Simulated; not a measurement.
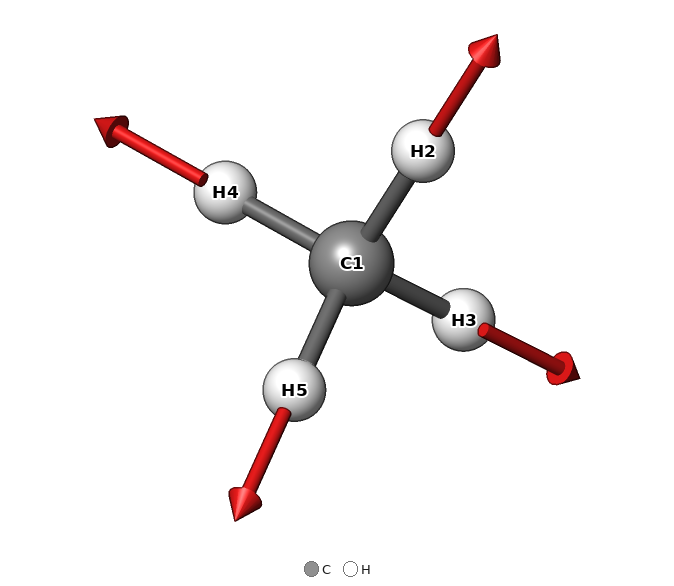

The arrows show one normal mode. Harmonic vibrations computed with RKS PBE0-D4/def2-TZVP at a stationary point of the same level.

Describe the motion.

Answer. Mostly in-phase stretching of 4 C–H bonds.

Estimate its harmonic wavenumber.

Answer. 3047 cm⁻¹; it is mode 6 of 9 counted from the lowest.

Timing: the PBE0-D4/def2-TZVP vibrational analysis behind this (5 atoms in its input) needed 1.9 s of wall time on 4 threads of Arm Neoverse V2. The host was shared, so the time is rough. The program was a development build.
